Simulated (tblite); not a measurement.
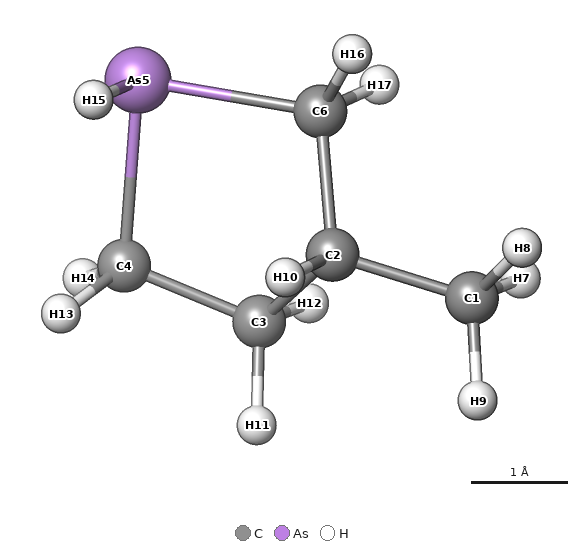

Figure 1. The starting structure (ball-and-stick view, seen at a tilt; atoms are numbered from 1 in the order of the input).

**Molecular dynamics, with input and output: C5H11As (part 1 of 3)**

- system: C5H11As
- method: GFN2-xTB Langevin dynamics, gas phase (tblite 0.8.0)

The input:
```
{"job": {"kind": "md", "xc": "GFN2-xTB", "basis": "xTB", "temperature": 300, "steps": 2000, "every": 50}, "charge": 0, "multiplicity": 1}
C     -1.998148    -0.304907    -0.106108
C     -0.528730     0.038493    -0.320256
C      0.403612    -1.044017     0.221407
C      1.845599    -0.571083     0.051739
As     1.849863     1.410201     0.317674
C     -0.129212     1.333132     0.379517
H     -2.205979    -0.436728     0.954596
H     -2.636502     0.490818    -0.485079
H     -2.255255    -1.227096    -0.623927
H     -0.342826     0.145156    -1.396650
H      0.238096    -1.996651    -0.287272
H      0.184858    -1.189251     1.283529
H      2.216553    -0.801639    -0.949074
H      2.505229    -1.067360     0.767794
H      1.883743     1.720412    -1.164126
H     -0.588887     2.210506    -0.080112
H     -0.449013     1.302047     1.426437
```

The first line tells a small driver script what to run in tblite; the rest is the geometry in Å.

Run on 1 CPU thread, shared host.

Run as:
```bash
OMP_NUM_THREADS=1 python <driver script> task.json out
```

Output:
```
t/fs     T/K      E/eV
    0.0   259.0   -508.28600
   25.0   196.4   -507.92029
   50.0   202.2   -507.90127
   75.0   322.0   -507.92588
  100.0   271.9   -507.99852
  125.0   198.2   -507.80890
  150.0   264.2   -507.85925
  175.0   242.9   -507.75754
  200.0   244.1   -507.85222
  225.0   273.7   -507.85179
  250.0   273.7   -507.71107
  275.0   283.0   -507.78033
  300.0   234.6   -507.77797
  325.0   321.9   -507.92552
  350.0   242.8   -507.90937
  375.0   214.7   -507.79240
  400.0   251.7   -507.82747
  425.0   328.8   -507.97330
  450.0   198.4   -507.67094
  475.0   347.8   -507.85245
  500.0   312.4   -507.57693
  525.0   355.3   -507.62615
  550.0   389.2   -507.50503
  575.0   268.9   -507.23191
  600.0   413.4   -507.69387
  625.0   405.6   -507.72976
  650.0   381.9   -507.63931
  675.0   301.3   -507.37749
  700.0   420.2   -507.82905
  725.0   351.8   -507.81348
  750.0   275.8   -507.53326
  775.0   358.0   -507.75411
  800.0   294.1   -507.56194
  825.0   368.0   -507.33820
  850.0   417.1   -507.53612
  875.0   342.5   -507.32198
  900.0   357.1   -507.46004
  925.0   336.3   -507.47389
  950.0   333.5   -507.32855
  975.0   353.7   -507.40953
 1000.0   404.4   -507.57634
```

Trajectory as extended XYZ (Å, eV, eV/Å), 41 frames, from step=0 to step=40:
```
17
Properties=species:S:1:pos:R:3:forces:R:3 step=0 time_fs=0.0 energy=-508.28600 temperature=259.0
C    -1.9981   -0.3049   -0.1061    0.0018   0.0001  -0.0002
C    -0.5287    0.0385   -0.3203    0.0005  -0.0040  -0.0017
C     0.4036   -1.0440    0.2214    0.0005   0.0001   0.0000
C     1.8456   -0.5711    0.0517   -0.0020  -0.0052   0.0006
As    1.8499    1.4102    0.3177    0.0042   0.0009   0.0067
C    -0.1292    1.3331    0.3795   -0.0026  -0.0033  -0.0019
H    -2.2060   -0.4367    0.9546   -0.0047   0.0008  -0.0034
H    -2.6365    0.4908   -0.4851    0.0012  -0.0015   0.0025
H    -2.2553   -1.2271   -0.6239   -0.0011   0.0027   0.0024
H    -0.3428    0.1452   -1.3966   -0.0006  -0.0003  -0.0013
H     0.2381   -1.9967   -0.2873    0.0001   0.0033   0.0036
H     0.1849   -1.1893    1.2835    0.0014  -0.0025  -0.0036
H     2.2166   -0.8016   -0.9491   -0.0014  -0.0022   0.0010
H     2.5052   -1.0674    0.7678    0.0019   0.0021   0.0009
H     1.8837    1.7204   -1.1641   -0.0026   0.0074  -0.0052
H    -0.5889    2.2105   -0.0801    0.0015   0.0007   0.0005
H    -0.4490    1.3020    1.4264    0.0016   0.0008  -0.0009
17
Properties=species:S:1:pos:R:3:forces:R:3 step=1 time_fs=25.0 energy=-507.92029 temperature=196.4
C    -2.0494   -0.4057   -0.1267   -0.1124   0.2588   0.3123
C    -0.5860    0.0362   -0.2859   -0.0446  -0.3422   1.1391
C     0.3563   -1.0357    0.3172    0.4821  -0.4722  -2.2011
C     1.8021   -0.5627   -0.0076   -0.0509  -0.7699   0.9829
As    1.8326    1.3975    0.2760   -0.1177  -0.2493   1.3074
C    -0.1614    1.3485    0.4155   -0.5264   0.8986  -0.0891
H    -2.2130   -0.8044    0.8710    0.1305  -0.2320   0.0894
H    -2.7106    0.4419   -0.1827   -0.2273   0.4965  -0.2629
H    -2.4183   -1.1411   -0.8558    0.5801   0.2068   0.1660
H    -0.3474    0.1284   -1.3226    0.1077   0.0654  -0.8925
H     0.2040   -2.0389   -0.1820   -0.0523   0.8932   0.3782
H     0.1584   -1.1894    1.3562    0.0899   0.2263   0.6830
H     2.1274   -0.8704   -1.0079   -0.2671   0.1893   0.0751
H     2.5055   -1.0583    0.6947   -0.2251   0.2020  -0.2329
H     1.8437    1.7199   -1.1275   -0.1077   0.2701  -1.1696
H    -0.5203    2.3502   -0.0201    0.0377  -1.4952   0.2234
H    -0.5019    1.3645    1.4754    0.3033  -0.1462  -0.5087
17
Properties=species:S:1:pos:R:3:forces:R:3 step=2 time_fs=50.0 energy=-507.90127 temperature=202.2
C    -2.0886   -0.3557   -0.1626   -1.2175   0.7864   0.0780
C    -0.6529    0.0800   -0.2232    0.0903  -1.0466  -0.1914
C     0.2588   -1.0131    0.3215    0.3823  -0.6014  -0.4209
C     1.6846   -0.6079   -0.0600   -0.3770   0.5356   0.6450
As    1.7454    1.4027    0.2520   -0.3853  -0.2879  -0.4541
C    -0.2531    1.3057    0.4993   -0.6027   2.7897   0.1871
H    -2.3184   -0.9255    0.7254    0.0278  -0.0538   0.3149
H    -2.7808    0.5074   -0.1974    0.3387  -0.2612   0.0989
H    -2.3382   -0.9585   -1.0181   -0.0039  -0.3705  -0.3021
H    -0.4032    0.2621   -1.2565    0.1233  -0.1049  -0.7064
H     0.0007   -2.0485   -0.0329    0.1810   0.8965   0.1582
H     0.1553   -0.9866    1.4060    0.0342  -0.2351   0.1345
H     1.8878   -0.7694   -1.0984    0.0402  -0.2413  -0.6337
H     2.4214   -1.1500    0.5189    0.2158  -0.0501   0.2116
H     1.6687    1.7346   -1.3035   -0.0578  -0.1173   0.7865
H    -0.7534    2.2615    0.0219    0.8278  -1.4770   0.7819
H    -0.5633    1.3284    1.5748    0.3828  -0.1612  -0.6880
17
Properties=species:S:1:pos:R:3:forces:R:3 step=3 time_fs=75.0 energy=-507.92588 temperature=322.0
C    -2.1834   -0.3136   -0.1242   -0.5091   1.1475   0.6541
C    -0.7013    0.1015   -0.1686   -0.6113  -1.0168  -1.2206
C     0.2151   -1.0239    0.2983    0.4530   0.0077   0.3905
C     1.6270   -0.5529   -0.0457   -0.0127   0.0429   0.3571
As    1.6685    1.4098    0.2389   -0.4254   0.8885  -0.0945
C    -0.2877    1.3343    0.5852   -0.4512   0.0574   0.4496
H    -2.4680   -0.8002    0.8193    0.2565   0.2025  -0.2453
H    -2.8587    0.5530   -0.2693    0.4762  -0.0803   0.3701
H    -2.4686   -0.9424   -0.9359    0.2579  -0.8101  -0.4959
H    -0.4464    0.2469   -1.2542   -0.2616   0.0407   0.5634
H    -0.0080   -1.9806   -0.1910   -0.0602   0.1843   0.1954
H     0.1857   -1.1504    1.4104   -0.3676   0.0041  -0.7780
H     1.8910   -0.7505   -1.0704    0.0999  -0.2611  -0.4539
H     2.3495   -1.0510    0.6073    0.1463   0.0811  -0.1222
H     1.2914    1.9286   -1.1652    0.4827  -0.3804   0.0303
H    -0.9589    2.1862    0.3734    0.6857  -0.0866  -0.1798
H    -0.4030    1.1294    1.6412   -0.1593  -0.0214   0.5798
17
Properties=species:S:1:pos:R:3:forces:R:3 step=4 time_fs=100.0 energy=-507.99852 temperature=271.9
C    -2.2725   -0.2841   -0.0347    1.2287   0.1244   0.2649
C    -0.7787    0.0907   -0.2057   -0.0717  -0.5866  -0.1828
C     0.1645   -1.0644    0.1489    0.0084  -0.7851   1.3863
C     1.5995   -0.5681   -0.0127   -0.2079   0.4634   0.2366
As    1.6022    1.4209    0.2621    0.3472  -0.2413   0.7417
C    -0.3186    1.2641    0.6851    0.2355  -0.7575  -1.6531
H    -2.4635   -0.4150    1.0088   -0.1206  -0.1095   0.7631
H    -2.9059    0.4893   -0.3789   -0.5273   0.9096  -0.4328
H    -2.5717   -1.1896   -0.5224    0.2342  -0.4919  -0.4436
H    -0.5406    0.3128   -1.2771   -0.4538   0.1166   0.5739
H     0.0189   -1.9683   -0.4633   -0.1745   0.3672   0.0305
H     0.0058   -1.4071    1.2217   -0.0294   0.5089  -0.9870
H     1.8823   -0.7840   -1.0232    0.5564  -0.0554  -0.5705
H     2.3266   -1.0083    0.6698   -0.1603  -0.3050   0.0064
H     1.4516    1.6878   -1.1855   -0.2781   0.2235  -0.4275
H    -0.8515    2.1482    0.4571   -0.5925   1.0912  -0.4154
H    -0.4856    1.0780    1.7129    0.0057  -0.4725   1.1093
17
Properties=species:S:1:pos:R:3:forces:R:3 step=5 time_fs=125.0 energy=-507.80890 temperature=198.2
C    -2.2693   -0.2685    0.0853    0.1412  -2.2732  -0.4425
C    -0.8112    0.0080   -0.1615    0.6148  -0.9676  -0.3596
C     0.1548   -1.1578    0.0935    0.7795  -0.0473   0.7692
C     1.5931   -0.5784    0.0208   -0.4802   0.2955   0.5131
As    1.5681    1.4365    0.2572   -0.3496  -0.4828  -0.9181
C    -0.3632    1.2125    0.6526    0.8877  -1.3274   0.0943
H    -2.4986   -0.4236    1.1254   -0.0168   0.0480   0.3965
H    -2.7617    0.5713   -0.2920   -1.2614   1.0106  -0.4339
H    -2.6001   -1.2083   -0.4613    0.2939   1.1168   0.4859
H    -0.6840    0.1329   -1.2455   -0.0817   0.7058   0.0309
H     0.0922   -1.9691   -0.6418   -0.3652   0.3204  -0.0388
H     0.0217   -1.6537    1.0654   -0.2601   0.3840   0.0158
H     1.9814   -0.8655   -0.9308    0.6687   0.0565  -0.5986
H     2.2406   -0.9772    0.8086   -0.0818  -0.1253  -0.1222
H     1.3016    1.7810   -1.3368    0.1315  -0.2533   1.1274
H    -0.8747    2.0758    0.3774   -0.9984   1.5167  -0.5236
H    -0.5945    1.0183    1.7061    0.3779   0.0227   0.0040
17
Properties=species:S:1:pos:R:3:forces:R:3 step=6 time_fs=150.0 energy=-507.85925 temperature=264.2
C    -2.2291   -0.3394    0.0966   -0.6799  -1.1878   0.5198
C    -0.8118    0.0094   -0.2081    0.9170  -0.4876   0.3166
C     0.2149   -1.0874    0.1012    1.0412   0.4134   0.2832
C     1.6753   -0.5261    0.0580   -1.2961   0.1735  -1.0072
As    1.5375    1.4392    0.2574    0.3960   0.1450   1.1055
C    -0.3870    1.2225    0.6018    0.1842  -0.3137   0.7170
H    -2.3043   -0.7527    1.1451   -0.2581   0.7395  -0.9847
H    -2.8310    0.5630   -0.0849   -0.1056  -0.6210   0.3838
H    -2.5359   -1.1525   -0.5889   -0.1894   0.4269   0.3636
H    -0.7504    0.1168   -1.2668    0.1775   0.8212  -1.0309
H     0.1836   -1.9925   -0.4798   -0.4267  -0.1063  -0.7783
H     0.1045   -1.4351    1.0956   -0.5635  -0.1972   1.3284
H     2.1068   -0.7572   -0.9279    0.2219  -0.0035   0.4275
H     2.2234   -0.9727    0.8603    0.6199  -0.2920   0.2437
H     1.3117    1.6148   -1.1526   -0.1210   0.2927  -1.1873
H    -0.9797    2.1276    0.4385    0.0571  -0.1780  -0.1277
H    -0.5031    0.9295    1.6783    0.0255   0.3749  -0.5732
17
Properties=species:S:1:pos:R:3:forces:R:3 step=7 time_fs=175.0 energy=-507.75754 temperature=242.9
C    -2.2383   -0.4764    0.0869    0.8024   1.3545   0.1191
C    -0.8393    0.1123   -0.2155    0.6277  -2.3022  -0.4798
C     0.1884   -1.0310    0.1215    0.9101   0.9739   0.3384
C     1.6434   -0.5046   -0.0249   -0.4685   0.2908  -0.8756
As    1.5540    1.4597    0.2827    0.5103   0.4587   0.6670
C    -0.3987    1.3091    0.5621   -0.5421   1.8980  -1.4540
H    -2.1033   -0.8171    1.1029   -0.8543   0.1032   0.4289
H    -3.0733    0.2358   -0.0746    0.6381  -0.4024   0.3898
H    -2.3921   -1.3336   -0.5161   -0.2369  -0.6932  -0.6592
H    -0.6417    0.2291   -1.2786   -0.5150   0.5806  -0.3635
H     0.0736   -1.9743   -0.4008   -0.3359   0.0989  -0.3202
H     0.1124   -1.2262    1.1729   -0.3874  -0.3467   0.7590
H     2.0468   -0.6287   -1.0491   -0.1408  -0.2865   0.4538
H     2.3111   -0.9848    0.7020   -0.1095   0.0729  -0.2831
H     1.6009    1.9981   -1.1568   -0.3340  -0.4146   0.0664
H    -0.9227    2.2653    0.1508    0.6690  -1.3119   0.8085
H    -0.5821    1.2335    1.6197   -0.2329  -0.0739   0.4043
17
Properties=species:S:1:pos:R:3:forces:R:3 step=8 time_fs=200.0 energy=-507.85222 temperature=244.1
C    -2.2544   -0.4562    0.0748    0.9525   1.6499  -1.3559
C    -0.8525    0.1450   -0.2364   -0.0798  -1.0654  -1.0130
C     0.1203   -0.9321    0.1039    1.4265  -1.5612   1.0824
C     1.5542   -0.4502   -0.1530    0.3808  -0.0057  -0.1575
As    1.6355    1.5030    0.3573   -1.2752  -0.3169  -0.8902
C    -0.4190    1.3959    0.4588    0.2428   1.1453  -0.3137
H    -2.3277   -0.6307    1.1109   -0.2263  -0.3075   1.0180
H    -2.9645    0.2804   -0.2492   -0.7042   0.2511   0.0842
H    -2.4043   -1.3407   -0.5162    0.0001  -0.3982   0.0106
H    -0.6708    0.2369   -1.3292   -0.7174   0.4561   0.2448
H    -0.0396   -1.8046   -0.5486   -0.1272   0.0250   0.3392
H    -0.0058   -1.2804    1.1672    0.1409   0.3643  -0.7505
H     1.7372   -0.5959   -1.2427    0.2393   0.2717   0.6939
H     2.3417   -0.9986    0.4166   -0.6654   0.1198  -0.3926
H     1.5124    1.9586   -1.1135    0.2477  -0.0002   0.3632
H    -0.9093    2.3121    0.0538    0.3954  -0.4975   0.0936
H    -0.6770    1.3623    1.4932   -0.2306  -0.1305   0.9434
17
Properties=species:S:1:pos:R:3:forces:R:3 step=9 time_fs=225.0 energy=-507.85179 temperature=273.7
C    -2.2909   -0.2882    0.0774    0.8003   1.3259  -0.4287
C    -0.8437    0.1501   -0.3042    0.6895  -0.5520   0.4605
C     0.2315   -0.8744    0.0966   -0.5886  -1.2650   1.1758
C     1.6094   -0.3556   -0.2675    0.0463   0.0145   1.7936
As    1.6365    1.5241    0.4609   -0.6609  -0.7180   0.7061
C    -0.3816    1.3844    0.4631    0.1205  -0.6614   1.3574
H    -2.5077   -0.2552    1.1632    0.4961  -0.5456  -0.6812
H    -2.9307    0.4826   -0.3500   -0.2886  -0.1010  -0.1154
H    -2.4804   -1.2197   -0.4305   -0.2843  -0.3163   0.3804
H    -0.7181    0.2612   -1.3968   -0.4913   0.2378   0.3094
H     0.0678   -1.9033   -0.3251   -0.0096   0.8433   0.1344
H     0.1583   -0.9943    1.2260    0.1354   0.0412  -1.0492
H     1.7027   -0.3477   -1.3177    0.5137  -0.1387  -1.1123
H     2.3812   -0.9748    0.2589   -0.4056   0.4088  -0.7432
H     1.7033    2.2114   -0.8226    0.0064   0.2883  -0.8402
H    -0.8202    2.3010    0.1862   -0.5871   1.0933  -0.7305
H    -0.7311    1.2403    1.5267    0.5080   0.0448  -0.6169
17
Properties=species:S:1:pos:R:3:forces:R:3 step=10 time_fs=250.0 energy=-507.71107 temperature=273.7
C    -2.1461   -0.1161    0.0522   -1.4029   0.9705   0.0255
C    -0.7353    0.2399   -0.2749    1.1763  -0.3123   0.3425
C     0.3101   -0.8825    0.0820   -1.5204   0.2633   0.6407
C     1.6246   -0.3305   -0.3111    0.2383   1.2429   0.7025
As    1.5973    1.5116    0.5452    1.2537   0.2955  -0.4186
C    -0.3360    1.4540    0.5606   -0.4905  -0.7571   1.4622
H    -2.3142   -0.0778    1.1581    0.1546  -0.5072  -0.9360
H    -2.8756    0.6527   -0.3684    0.8571  -0.9787   0.3112
H    -2.3307   -1.0786   -0.3904   -0.6114  -0.3623   0.1756
H    -0.5549    0.4829   -1.3352   -0.4451  -0.0941   0.1448
H     0.1594   -1.9013   -0.3165   -0.3997   0.5508  -0.1505
H     0.2774   -0.9577    1.1823   -0.0272  -0.2361  -0.1444
H     1.6982   -0.1813   -1.3659    0.2853  -0.2231  -0.7187
H     2.4044   -0.9364    0.0980    0.7744  -0.3120  -0.0512
H     1.8040    2.3059   -0.8258   -0.2832  -0.3954   0.6285
H    -0.7565    2.3502    0.1696   -0.4376   0.7455  -0.2662
H    -0.7576    1.3465    1.6592    0.8783   0.1098  -1.7478
17
Properties=species:S:1:pos:R:3:forces:R:3 step=11 time_fs=275.0 energy=-507.78033 temperature=283.0
C    -2.1626   -0.1059   -0.0758    0.1906   0.4629  -1.2290
C    -0.7457    0.3330   -0.2018    2.1110   0.0156  -0.5613
C     0.2907   -0.8307    0.0388   -0.5360   1.4777  -1.0181
C     1.6872   -0.2739   -0.2466   -1.6108   1.0133  -0.2061
As    1.6248    1.5102    0.6012    0.2806   0.9337   0.4238
C    -0.3490    1.5380    0.6624   -0.6756  -0.5116   0.2920
H    -2.4164   -0.2554    0.9218   -0.4012  -0.6344   1.6718
H    -2.8135    0.6699   -0.4415   -0.3536   0.2380  -0.3414
H    -2.2589   -0.9884   -0.6781   -0.5124  -0.4885  -0.0894
H    -0.4924    0.5936   -1.2416   -0.5184   0.2585  -0.1033
H     0.1154   -1.5633   -0.7131   -0.4606  -0.9932  -0.3459
H     0.1198   -1.2207    0.9996    0.1723  -0.5602   1.3063
H     1.7627   -0.1930   -1.3463    0.4834  -0.1084   0.5373
H     2.4629   -0.8163    0.2184    0.8405  -0.9129   0.1013
H     1.5355    2.2576   -0.6704    0.3168   0.2887  -0.4616
H    -0.8228    2.4830    0.3087    0.4513  -0.5758   0.1271
H    -0.7345    1.3619    1.6817    0.2222   0.0965  -0.1037
17
Properties=species:S:1:pos:R:3:forces:R:3 step=12 time_fs=300.0 energy=-507.77797 temperature=234.6
C    -2.2114   -0.1418   -0.1448    0.0879   0.2601   0.9955
C    -0.7852    0.3391   -0.2431    0.7829   0.7969   0.7343
C     0.1537   -0.7999   -0.0459    1.0081  -0.3920   0.6974
C     1.6019   -0.2985   -0.1814    0.2404   0.1861  -0.0776
As    1.6413    1.5636    0.6486   -0.3380  -0.3613  -0.9701
C    -0.3344    1.4440    0.7760   -0.7339   0.7088  -2.1139
H    -2.4399   -0.3746    0.9119    0.1369  -0.5464  -0.5914
H    -2.8083    0.6944   -0.3454   -1.2361   1.2554  -0.4995
H    -2.4882   -0.9164   -0.8565    0.3082  -0.1573   0.3499
H    -0.5384    0.7483   -1.2006   -0.3282   0.3996  -0.9844
H    -0.0873   -1.5805   -0.7553    0.1886  -0.3885  -0.0815
H    -0.0611   -1.1340    0.9719    0.3934  -0.4942   0.0466
H     1.8733   -0.2115   -1.2767   -0.0532  -0.2542   1.2211
H     2.3623   -0.8781    0.3864   -0.5755  -0.1544  -0.6696
H     1.6226    2.1056   -0.7980   -0.0428   0.3055   0.5138
H    -0.8304    2.4108    0.5005    0.4580  -0.4553   0.0031
H    -0.6583    1.2853    1.7608   -0.2966  -0.7090   1.4263
```

The tblite run behind this (17 atoms in its input) took 40 s (wall time) on one thread of AMD EPYC, with a peak memory of 0.18 GiB. The machine was shared, so the time is rough.
